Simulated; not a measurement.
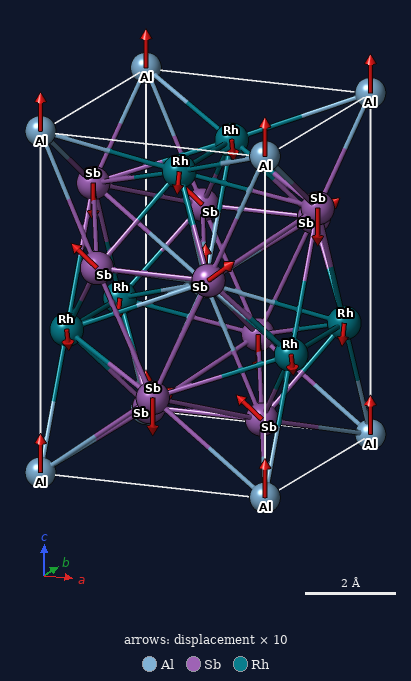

A relaxation of a crystal of AlSb₃Rh₂ (built on the PrCu3Pd2-44 type type). The starting structure is drawn; red arrows show the displacements (the part carried along by the change of the cell is left out), magnified 10 times.

A ball-and-stick model of the conventional cell (2 times the calculation's cell), seen slightly off an axis. Lengths and directions refer to the drawn axes.

All numbers below come from DFT, PBEsol, plane waves, PAW. (plane-wave cutoff 420 eV; k-point mesh 6 × 6 × 6; occupations fermi dirac; smearing width 0.03 eV; no spin polarisation; cell and atoms relaxed; force threshold 0.01 eV/Å; at most 120 steps)

### What did the optimiser do to the structure, and how much energy did it gain?

The largest move relative to the cell is that of the Al atom, 0.092 Å along +c. By element the largest moves are Al 0.092 Å, Sb 0.090 Å, Rh 0.055 Å. The volume changes by −4.0 %, with a 5.440 → 7.484 Å (+37.6 %), b 5.924 → 5.634 Å (−4.9 %), c 7.866 → 5.771 Å (−26.6 %). Near-neighbour distances that change, for instance: Sb–Sb 2.706 → 3.851 Å, Sb–Sb 2.734 → 3.632 Å, Rh–Sb 3.226 → 4.062 Å, Al–Rh 3.261 → 4.094 Å. Near contacts open, among them: Sb–Sb (2.71 → 3.85 Å), Sb–Sb (2.73 → 3.63 Å). The space group stays Imm2 (No. 44). Over 19 accepted moves (24 points after the start) the energy falls by 2.705 eV per cell of the calculation. Largest force component: 0.65 eV/Å at the start, 0.001 eV/Å at the end. The pressure goes from −5.20 to 0.00 GPa. The line search rejected the trial steps at points 6, 14 of the run, counted from 0. The SCF was repeated 3 times at an unchanged geometry on a basis and grid sized afresh for the cell, which shifted the energy by 91.1 meV per cell of the calculation at most. The run took 4.5 min on 2 threads of Arm Neoverse V2, on a shared host, peak memory 0.63 GiB.
